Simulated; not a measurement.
# The potential across Ti₂NO₂ MXene monolayer

Ti₂NO₂ MXene monolayer between vacuum on both sides (PBE-D4, 12 × 12 k-points in the plane). The curve is the electrostatic potential energy of an electron, averaged over planes parallel to the surface; zero is the Fermi level.

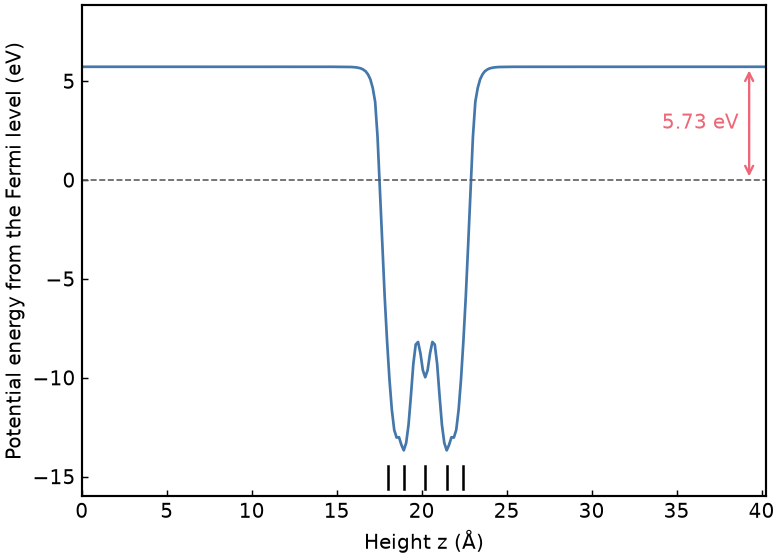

Away from the layers the potential is flat, and its height above the Fermi level is the work function: 5.73 eV on both faces. The ticks at the foot mark the five atomic layers, 4.4 Å from the first to the last. Near the atoms the curve depends on how their cores are smoothed; only its flat parts count here. Whether such a sheet can be made isn't tested here.

Values given without a source come from calculations.

The run (cell relaxation, PBE-D4, spin-polarised, Ti2NO2, 5 atoms, k-mesh 12×12×1, cutoff 420 eV) took 55 s on 4 threads of Intel Xeon Platinum 8488C (Sapphire Rapids), shared host.
